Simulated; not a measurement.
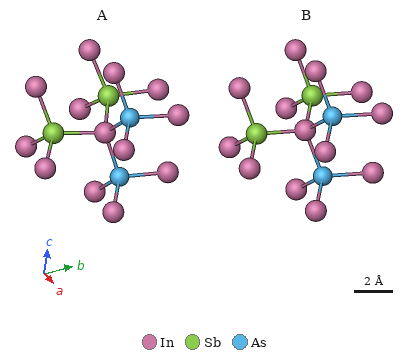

Two geometries of crystalline In64Sb40As24 (a generated structure, set up in P1), drawn at one scale. One is the start of a relaxation, the other its converged end. Style: ball-and-stick. Shown: the atoms within 5.0 Å of the atom that moves most (axes of the cell of the calculation (origin shifted)), slightly off an axis.

These are results of DFT, PBEsol, PAW, plane waves, not measurements. Settings: plane-wave cutoff 420 eV; k-point mesh 1 × 1 × 1; mesh shifted by (0.5, 0.5, 0.5); no spin polarisation; cell relaxed at fixed shape; force threshold 0.03 eV/Å; at most 80 steps.

Q: Which geometry has the lower energy?

A: Structure A is the relaxed one. Over 5 geometry steps the energy falls by 4.484 eV per cell of the calculation. Largest force component: 1.5 eV/Å at the start, 0.0085 eV/Å at the end. Pressure: 0.45 GPa at the start and 0.00 GPa at the end. An In atom moves most: 0.25 Å roughly along [1 1 −1]. By element the largest moves are In 0.25 Å, As 0.12 Å, Sb 0.11 Å. The lattice vectors keep their values. Some distances before and after: As–In 2.781 → 2.647 Å, As–In 2.789 → 2.665 Å, In–Sb 2.695 → 2.817 Å, As–In 2.768 → 2.655 Å. Among the angles between lasting bonds that change: Sb–In–Sb 110.7° → 101.6°, In–As–In 108.4° → 114.0°, As–In–As 108.5° → 114.1°. The space group stays P1 (No. 1).

Time and hardware: the run behind this (128 atoms in its input) needed 14 s of wall time on one NVIDIA GB200 GPU, with 8 threads of Arm Neoverse V2. The command was `dft run in.yaml --threads 8 --pin off --max-ram 118750MiB --runs-dir r --events-out ev --progress --plain --backend cuda --devices 0, --max-vram 170GiB`. The host was shared, so the time is rough. The program was a development build.
